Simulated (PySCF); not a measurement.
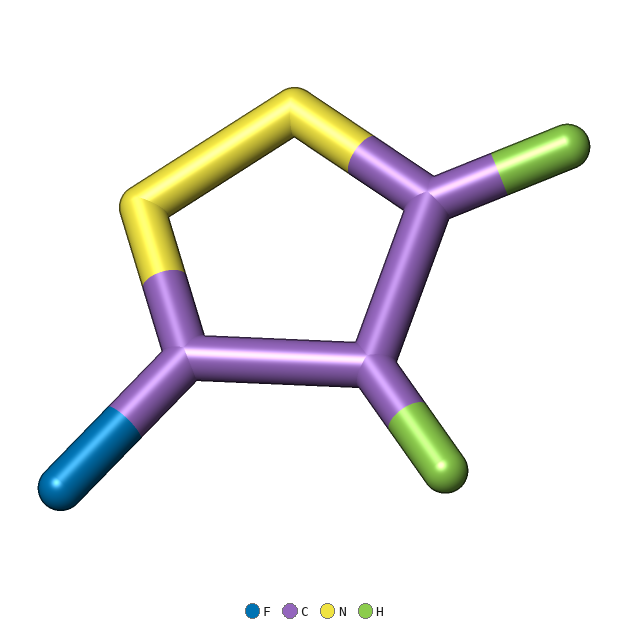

State: charge −1, singlet. Computed geometry: GFN2-xTB optimisation. No frequency run is at hand to confirm it as a minimum. Level of theory: PBE0/def2-SVPD, gas phase (PySCF 2.14.0).

> What is the HOMO energy (Kohn–Sham orbital)?

−1.23 eV.

> Estimate the mean static polarisability.

53.6 bohr³.

The TDDFT PBE0/def2-SVPD run behind this (8 atoms in its input) took 22 s of wall time on one thread (processor not recorded).
